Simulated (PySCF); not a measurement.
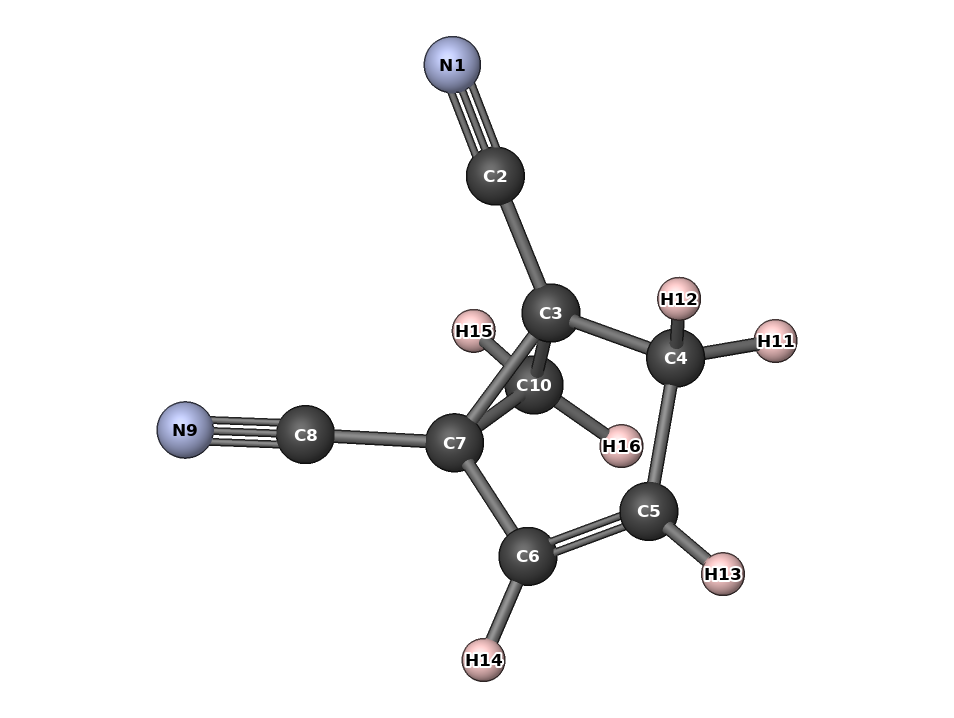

The questions are on isotropic NMR shieldings of the C atoms. Computed geometry: GFN2-xTB optimisation. No frequency run is at hand to confirm it as a minimum. Level of theory: GIAO PBE0/pcSseg-1 NMR shielding, non-relativistic, gas phase (PySCF 2.14.0).

Which C atom is the most shielded (lowest chemical shift)?

C3 (162.0 ppm).

Which C atom is the least shielded (highest chemical shift)?

C5, C6 (46.7 ppm).

How wide is the range of C shifts?

115.3 ppm.

List the isotropic NMR shieldings of the C atoms.

| atom | σ (ppm) |
| --- | --- |
| C2 | 63.9 |
| C3 | 162.0 |
| C4 | 142.3 |
| C5 | 46.7 |
| C6 | 46.7 |
| C7 | 153.2 |
| C8 | 65.4 |
| C10 | 151.3 |

Time and hardware: the PBE0/pcSseg-1 NMR shielding run behind this (16 atoms in its input) needed 62 s of wall time on one thread of Intel Xeon Platinum 8488C, with a peak memory of 0.88 GiB. The host was shared, so the time is rough.
